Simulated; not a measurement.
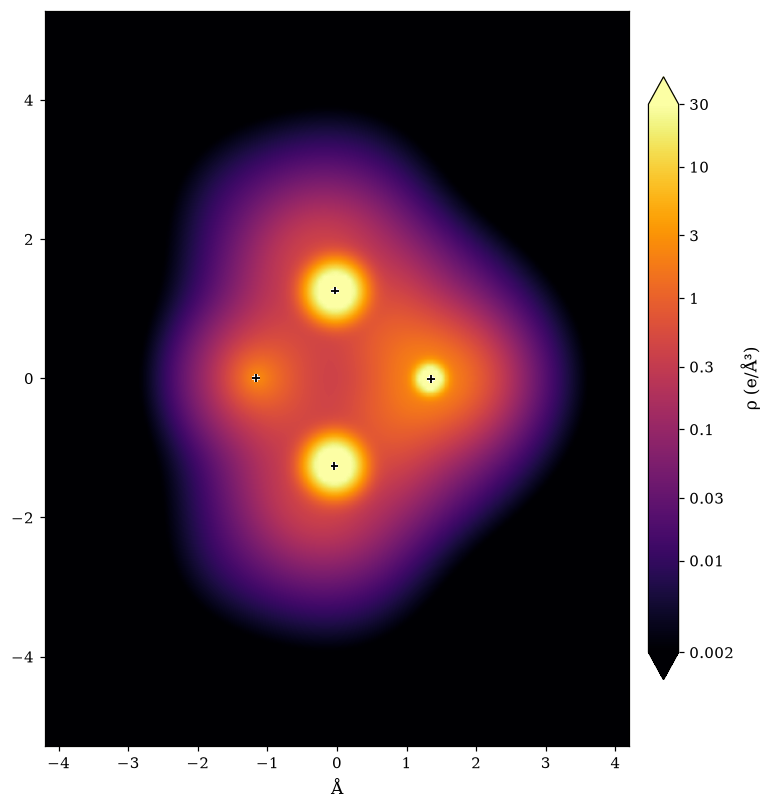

The electron density on a plane through atoms (crosses mark nuclei in the plane).

Method: isolated molecule in a Gaussian basis; Kohn-Sham density functional theory, functional PBE0.

Candidates:
A. C2H3F2Ga
B. HOSSi (doublet)
C. C3H11Si2 (charge +1)

### Which candidate gave the map?

Candidate C: C3H11Si2 on the plane of atoms Si4, H13 and Si5, which holds C, Si and H. C–Si (1.87 Å): ρ is about 0.95 e/Å³ halfway.

Timing: 3 timed runs behind this (inputs of 4 to 16 atoms) took 6 to 9 s of wall time each, on 1 to 2 threads of Arm Neoverse V1 or Arm Neoverse V2. The hosts were shared with other jobs. The program was a development build.
